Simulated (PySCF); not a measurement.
SbS (charge +1): single-point calculation

System: SbS, charge +1.
Method: RHF/def2-svpd, mp2 (PySCF 2.14.0).

The run did not end well.

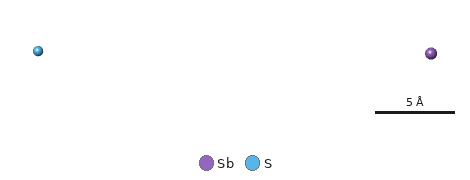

The input geometry (ball-and-stick view, seen on its broad side).

**Input**
```python
from pyscf import gto, scf, mp

mol = gto.M(
    atom='Sb 0 0 0; S 0 0 25',
    basis='def2-svpd',
    ecp={'Sb': 'def2-svpd'},
    charge=1,
    spin=0,
    symmetry=True,
    verbose=4,
)
mf = scf.RHF(mol)
mf.kernel()
mp.MP2(mf, frozen=9).kernel()
mf.dip_moment()
print('orbital energies (hartree):', mf.mo_energy[..., max(0, mol.nelec[1]-3):mol.nelec[0]+3].round(4))
```

Launch command:
```bash
python input.py
```

**The program's output**
```
PySCF version 2.14.0

[INPUT] verbose = 4
[INPUT] num. atoms = 2
[INPUT] num. electrons = 38
[INPUT] charge = 1
[INPUT] spin (= nelec alpha-beta = 2S) = 0
[INPUT] symmetry True subgroup None
[INPUT] Mole.unit = angstrom
[INPUT] Symbol           X                Y                Z      unit          X                Y                Z       unit  Magmom
[INPUT]  1 Sb     0.000000000000   0.000000000000   0.000000000000 AA    0.000000000000   0.000000000000   0.000000000000 Bohr   0.0
[INPUT]  2 S      0.000000000000   0.000000000000  25.000000000000 AA    0.000000000000   0.000000000000  47.243153114127 Bohr   0.0

nuclear repulsion = 7.7894885447424
point group symmetry = Coov
symmetry origin: [ 0.          0.         11.28194701]
symmetry axis x: [1. 0. 0.]
symmetry axis y: [0. 1. 0.]
symmetry axis z: [0. 0. 1.]
num. orbitals of irrep A1 = 23
num. orbitals of irrep E1x = 13
num. orbitals of irrep E1y = 13
num. orbitals of irrep E2x = 5
num. orbitals of irrep E2y = 5
number of shells = 23
number of NR pGTOs = 112
number of NR cGTOs = 59
basis = def2-svpd
ecp = {'Sb': 'def2-svpd'}

******** <class 'pyscf.scf.hf_symm.SymAdaptedRHF'> ********
method = SymAdaptedRHF
initial guess = minao
damping factor = 0
level_shift factor = 0
DIIS = <class 'pyscf.scf.diis.CDIIS'>
diis_start_cycle = 1
diis_space = 8
diis_damp = 0
SCF conv_tol = 1e-09
SCF conv_tol_grad = None
SCF max_cycles = 50
direct_scf = True
direct_scf_tol = 1e-13
Freeze 0 electrons in irreps []
    38 free electrons in irreps A1 E1x E1y E2x E2y
Set gradient conv threshold to 3.16228e-05
Initial guess from minao.
init E= -610.282864660113
HOMO (E1y) = -0.807063511373637  LUMO (A1) = -0.316168601975349  gap/eV = 13.35793
cycle= 1 E= -630.387869783899  delta_E= -20.1  |g|= 2.17  |ddm|= 9.52
HOMO (A1) = -0.839719854778537  LUMO (E1y) = -0.667054395226286  gap/eV = 4.69847
cycle= 2 E= -515.651469505621  delta_E=  115  |g|=   10  |ddm|= 12.8
HOMO (A1) = -0.584275701978899  LUMO (A1) = -0.532681958494711  gap/eV = 1.40394
cycle= 3 E= -523.30700939091  delta_E= -7.66  |g|= 9.05  |ddm|= 4.91
HOMO (E1y) = -1.12212836923906  LUMO (E1y) = -0.78704429451439  gap/eV = 9.11810
cycle= 4 E= -632.929709188697  delta_E= -110  |g|= 2.34  |ddm|= 8.54
HOMO (A1) = -1.03795794849908  LUMO (E2y) = -0.485016042506438  gap/eV = 15.04632
cycle= 5 E= -630.275881418435  delta_E= 2.65  |g|= 2.04  |ddm|= 5.15
HOMO (A1) = -1.08247605501707  LUMO (E2y) = -0.454081205888193  gap/eV = 17.09949
cycle= 6 E= -630.29340237164  delta_E= -0.0175  |g|= 2.03  |ddm|= 0.0937
HOMO (A1) = -0.9300222162274  LUMO (E2y) = -0.637939863441161  gap/eV = 7.94797
cycle= 7 E= -630.003780654362  delta_E= 0.29  |g|= 2.18  |ddm|= 0.987
HOMO (A1) = -0.83034384782529  LUMO (A1) = -0.569947055072241  gap/eV = 7.08576
cycle= 8 E= -630.756676549568  delta_E= -0.753  |g|= 1.78  |ddm|= 2.43
HOMO (A1) = -0.891688763848101  LUMO (E1y) = -0.408948849666225  gap/eV = 13.13602
cycle= 9 E= -633.533841142931  delta_E= -2.78  |g|= 1.85  |ddm|= 4.58
HOMO (A1) = -0.754188857230929  LUMO (A1) = -0.269529612043101  gap/eV = 13.18825
cycle= 10 E= -634.0195101059  delta_E= -0.486  |g|= 1.38  |ddm|= 1.42
HOMO (E1y) = -0.628322241066765  LUMO (E1y) = -0.19402853495361  gap/eV = 11.81773
cycle= 11 E= -634.349626062371  delta_E= -0.33  |g|= 0.996  |ddm|= 0.863
HOMO (A1) = -0.516364735703291  LUMO (A1) = -0.222605277237324  gap/eV = 7.99360
cycle= 12 E= -631.432365508564  delta_E= 2.92  |g|= 1.16  |ddm|=  3.8
HOMO (A1) = -0.515809601401202  LUMO (A1) = -0.203987190136824  gap/eV = 8.48512
cycle= 13 E= -631.411238950779  delta_E= 0.0211  |g|= 1.18  |ddm|= 0.113
HOMO (A1) = -0.538572159868927  LUMO (A1) = -0.204161400607382  gap/eV = 9.09978
cycle= 14 E= -631.377462404826  delta_E= 0.0338  |g|= 1.21  |ddm|= 0.105
HOMO (A1) = -0.521831109141374  LUMO (A1) = -0.19774925154748  gap/eV = 8.81872
cycle= 15 E= -631.389998167141  delta_E= -0.0125  |g|= 1.19  |ddm|= 0.054
HOMO (A1) = -0.583691632860346  LUMO (A1) = -0.243970249450475  gap/eV = 9.24429
cycle= 16 E= -631.300070671664  delta_E= 0.0899  |g|= 1.27  |ddm|= 0.255
HOMO (A1) = -0.65152126472384  LUMO (A1) = -0.220428072366396  gap/eV = 11.73064
cycle= 17 E= -634.342642877754  delta_E= -3.04  |g|= 1.02  |ddm|= 3.88
HOMO (A1) = -0.502271238139741  LUMO (A1) = -0.292168530895736  gap/eV = 5.71719
cycle= 18 E= -634.085807023757  delta_E= 0.257  |g|=  1.3  |ddm|= 0.624
HOMO (A1) = -0.672268304576441  LUMO (A1) = -0.185500124910358  gap/eV = 13.24564
cycle= 19 E= -634.289535883202  delta_E= -0.204  |g|= 1.08  |ddm|= 0.509
HOMO (A1) = -0.679587971782134  LUMO (A1) = -0.188798791122192  gap/eV = 13.35505
cycle= 20 E= -634.310123939903  delta_E= -0.0206  |g|= 1.06  |ddm|=  0.1
HOMO (A1) = -0.6563291676907  LUMO (A1) = -0.216790013157244  gap/eV = 11.96047
cycle= 21 E= -634.338912799975  delta_E= -0.0288  |g|= 1.02  |ddm|= 0.128
HOMO (A1) = -0.654506061546051  LUMO (A1) = -0.224354357229551  gap/eV = 11.70502
cycle= 22 E= -634.335643370927  delta_E= 0.00327  |g|= 1.02  |ddm|= 0.051
HOMO (A1) = -0.637594987185508  LUMO (A1) = -0.234268183572254  gap/eV = 10.97508
cycle= 23 E= -634.350430978548  delta_E= -0.0148  |g|=    1  |ddm|= 0.0453
HOMO (A1) = -0.570299016989658  LUMO (A1) = -0.282836028354043  gap/eV = 7.82227
cycle= 24 E= -631.239224254821  delta_E= 3.11  |g|=  1.3  |ddm|= 3.93
HOMO (A1) = -0.561916558472404  LUMO (A1) = -0.286826574303574  gap/eV = 7.48558
cycle= 25 E= -631.230557791986  delta_E= 0.00867  |g|= 1.31  |ddm|= 0.0238
HOMO (A1) = -0.568931536822078  LUMO (A1) = -0.232217480203432  gap/eV = 9.16246
cycle= 26 E= -631.337999822607  delta_E= -0.107  |g|= 1.23  |ddm|= 0.288
HOMO (A1) = -0.471268816628886  LUMO (A1) = -0.337677347556571  gap/eV = 3.63521
cycle= 27 E= -634.490843515484  delta_E= -3.15  |g|= 0.808  |ddm|= 3.69
HOMO (E1y) = -0.439763295613811  LUMO (E1y) = -0.329633514001447  gap/eV = 2.99678
cycle= 28 E= -631.546104318962  delta_E= 2.94  |g|= 1.05  |ddm|= 3.54
HOMO (E1y) = -0.518579559310345  LUMO (A1) = -0.306948525470744  gap/eV = 5.75877
cycle= 29 E= -634.459849912442  delta_E= -2.91  |g|= 0.867  |ddm|= 3.55
HOMO (E1y) = -0.496749775656205  LUMO (A1) = -0.322962978949057  gap/eV = 4.72898
cycle= 30 E= -634.473739418147  delta_E= -0.0139  |g|= 0.845  |ddm|= 0.0558
HOMO (E1y) = -0.513504475779786  LUMO (A1) = -0.312269717044011  gap/eV = 5.47588
cycle= 31 E= -634.459462518164  delta_E= 0.0143  |g|= 0.865  |ddm|= 0.0483
HOMO (E1y) = -0.449876421670029  LUMO (A1) = -0.358288539112316  gap/eV = 2.49223
cycle= 32 E= -634.511619287485  delta_E= -0.0522  |g|= 0.79  |ddm|= 0.172
HOMO (E1y) = -0.460756749006922  LUMO (A1) = -0.357824685538063  gap/eV = 2.80092
cycle= 33 E= -634.508502307147  delta_E= 0.00312  |g|= 0.801  |ddm|= 0.0468
HOMO (E1y) = -0.413932152629441  LUMO (E1y) = -0.386454553734789  gap/eV = 0.74770
cycle= 34 E= -634.536690820345  delta_E= -0.0282  |g|= 0.745  |ddm|= 0.14
HOMO (A1) = -0.530173294979662  LUMO (A1) = -0.311064237034159  gap/eV = 5.96226
cycle= 35 E= -631.18720081327  delta_E= 3.35  |g|= 1.34  |ddm|= 3.78
HOMO (E1y) = -0.415283962284052  LUMO (E1y) = -0.389118438745342  gap/eV = 0.71200
cycle= 36 E= -634.537725743204  delta_E= -3.35  |g|= 0.745  |ddm|= 3.78
HOMO (A1) = -0.455821335855227  LUMO (A1) = -0.347888845699568  gap/eV = 2.93699
cycle= 37 E= -631.109325069739  delta_E= 3.43  |g|=  1.4  |ddm|= 3.86
HOMO (E1y) = -0.566959812380786  LUMO (A1) = -0.22475665329007  gap/eV = 9.31182
cycle= 38 E= -631.371515404667  delta_E= -0.262  |g|=  1.2  |ddm|= 0.694
HOMO (A1) = -0.484756696529118  LUMO (A1) = -0.262577321697812  gap/eV = 6.04581
cycle= 39 E= -631.488321567461  delta_E= -0.117  |g|=  1.1  |ddm|= 0.339
HOMO (E1y) = -0.647527239431892  LUMO (A1) = -0.228500481342195  gap/eV = 11.40230
cycle= 40 E= -634.343708583023  delta_E= -2.86  |g|= 1.02  |ddm|= 3.68
HOMO (E1y) = -0.562172004582528  LUMO (A1) = -0.288804321566865  gap/eV = 7.43871
cycle= 41 E= -634.422584891433  delta_E= -0.0789  |g|= 0.92  |ddm|= 0.206
HOMO (E1y) = -0.589251415375503  LUMO (A1) = -0.27296776373651  gap/eV = 8.60652
cycle= 42 E= -634.393277567442  delta_E= 0.0293  |g|= 0.957  |ddm|= 0.103
HOMO (A1) = -0.680128788505305  LUMO (A1) = -0.188416103921447  gap/eV = 13.38018
cycle= 43 E= -634.283355389896  delta_E= 0.11  |g|=  1.1  |ddm|= 0.306
HOMO (A1) = -0.67402260985039  LUMO (A1) = -0.184244922161165  gap/eV = 13.32753
cycle= 44 E= -634.273455062532  delta_E= 0.0099  |g|= 1.12  |ddm|= 0.0447
HOMO (A1) = -0.602905060705339  LUMO (A1) = -0.218157546473947  gap/eV = 10.46951
cycle= 45 E= -634.197328382809  delta_E= 0.0761  |g|=  1.2  |ddm|= 0.202
HOMO (A1) = -0.612919136659251  LUMO (A1) = -0.207702404090391  gap/eV = 11.02651
cycle= 46 E= -634.212750445251  delta_E= -0.0154  |g|= 1.18  |ddm|= 0.0537
HOMO (A1) = -0.590367962277719  LUMO (A1) = -0.288170095833425  gap/eV = 8.22322
cycle= 47 E= -631.241243109897  delta_E= 2.97  |g|=  1.3  |ddm|= 4.07
HOMO (A1) = -0.530161647918959  LUMO (A1) = -0.317152040964473  gap/eV = 5.79629
cycle= 48 E= -631.1779601415  delta_E= 0.0633  |g|= 1.34  |ddm|= 0.168
HOMO (A1) = -0.428245430062844  LUMO (A1) = -0.332023357603482  gap/eV = 2.61834
cycle= 49 E= -631.563446774101  delta_E= -0.385  |g|= 1.03  |ddm|= 1.09
HOMO (A1) = -0.50535406513103  LUMO (E1y) = -0.310618083966341  gap/eV = 5.29904
cycle= 50 E= -634.465126513483  delta_E= -2.9  |g|= 0.85  |ddm|= 3.55
SCF not converged.
SCF energy = -634.465126513483

******** <class 'pyscf.mp.mp2.RMP2'> ********
nocc = 10, nmo = 50
frozen orbitals 9
Init E(MP2) = -0.232292836665154
cycle = 1  E_corr(MP2) = -0.186153942980795  dE = 0.0461388937  norm(t2) = 0.127551
cycle = 2  E_corr(MP2) = -0.202807388507966  dE = -0.0166534455  norm(t2) = 0.0682273
cycle = 3  E_corr(MP2) = -0.198836405418856  dE = 0.00397098309  norm(t2) = 0.0239342
cycle = 4  E_corr(MP2) = -0.198790692992684  dE = 4.57124262e-05  norm(t2) = 0.00545088
cycle = 5  E_corr(MP2) = -0.199058862627466  dE = -0.000268169635  norm(t2) = 0.00244413
cycle = 6  E_corr(MP2) = -0.199082282420278  dE = -2.34197928e-05  norm(t2) = 0.000421164
cycle = 7  E_corr(MP2) = -0.199064203646568  dE = 1.80787737e-05  norm(t2) = 0.00017299
cycle = 8  E_corr(MP2) = -0.199064716323183  dE = -5.12676615e-07  norm(t2) = 4.33783e-05
cycle = 9  E_corr(MP2) = -0.199065189225806  dE = -4.72902623e-07  norm(t2) = 1.13461e-05
cycle = 10  E_corr(MP2) = -0.199065205942144  dE = -1.67163379e-08  norm(t2) = 3.81085e-06
```

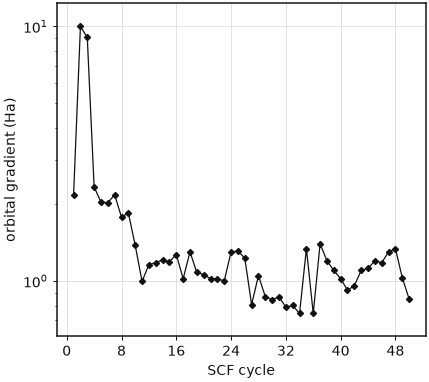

Convergence of the self-consistent field: orbital gradient against the SCF cycle. The residual stalls near 1 and no longer falls.

```
E(RMP2) = -634.664191719426  E_corr = -0.199065205942144
E(SCS-RMP2) = -634.6619870728  E_corr = -0.19686055931714
E_corr(same-spin) = -0.0484819474770378
E_corr(oppo-spin) = -0.150583258465106

WARN: System has nonzero charge 1; the dipole moment is origin-dependent.
Location of origin: [0. 0. 0.]

Dipole moment(X, Y, Z, Debye):  0.00000,  0.00000, -240.06516
orbital energies (hartree): [-0.5054 -0.5054 -0.5054 -0.3106 -0.3106 -0.3105]
```

**Outcome**

- outcome: not converged
- SCF energy: −634.465127 hartree
- hardware: 1 CPU thread, shared host
- wall time: 1.3 s

Some settings of this run were drawn to be unusual or wrong. The run did not converge. Its last values are not results. The SCF reached its limit of 50 cycles, and the later steps ran on the unconverged orbitals.
